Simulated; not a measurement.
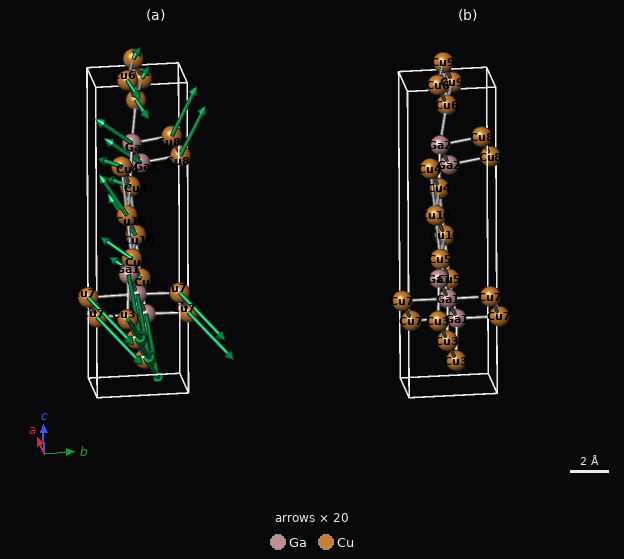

The structure of solid GaCu$_{4}$ (a generated structure, set up in P1) (coarse preliminary run) before (left) and after (right) a relaxation, at one scale. The green arrows give the displacements (the part carried along by the change of the cell is left out), magnified 20 times.

Style: ball-and-stick. Shown: the cell of the calculation, repeated 2 × 1 × 1 with one cell outlined, from a free direction.

Level of theory: DFT PBE, scalar-relativistic, plane waves, PAW. Set-up: plane-wave cutoff 420 eV; k-point mesh 8 × 6 × 2; occupations gaussian; smearing width 0.2 eV; no spin polarisation; cell and atoms relaxed; force threshold 0.025 eV/Å; at most 60 steps.

Summarise the run.

Answer. The run was cut off at its time limit before the relaxation converged, so the last structure is only a point on the way. Cu7 moves most relative to the cell: 0.19 Å along [0 3 −1]. By element the largest moves are Cu 0.19 Å, Ga 0.19 Å. The drawn cell changes as follows: a 2.486 → 2.492 Å (+0.2 %), b 4.920 → 4.736 Å (−3.7 %), c 18.109 → 17.839 Å (−1.5 %), β 88.7° → 88.3°, γ 92.7° → 93.3°; the volume changes by −5.0 %. Among the contacts that change: Ga2–Cu8 2.783 → 2.524 Å, Ga1–Cu5 2.020 → 2.237 Å, Ga1–Cu7 2.630 → 2.438 Å, Ga1–Cu3 2.617 → 2.444 Å. Among the angles between lasting bonds that change: Ga2–Cu4–Cu10 148.3° → 143.2°, Cu4–Ga2–Cu6 170.8° → 165.9°, Cu4–Cu10–Cu5 128.9° → 124.3°. The space group stays P1 (No. 1). The energy falls by 137 meV per atom in 1 geometry step. Largest force component: 4.7 eV/Å at the start, 1.2 eV/Å at the end. The pressure goes from 1.64 to 0.41 GPa.

Timing: the PBE cell relaxation behind this (10 atoms in its input) was stopped at its time limit after 9.2 min of wall time on one thread of Intel Xeon at 2.7 GHz, with a peak memory of 1.1 GiB. Command: `dft run input.yaml --threads 1 --pin off --max-ram 2560MiB --backend cpu --events-out ev --progress --plain --runs-dir out`. The host was shared, so the time is rough. The program was a development build.
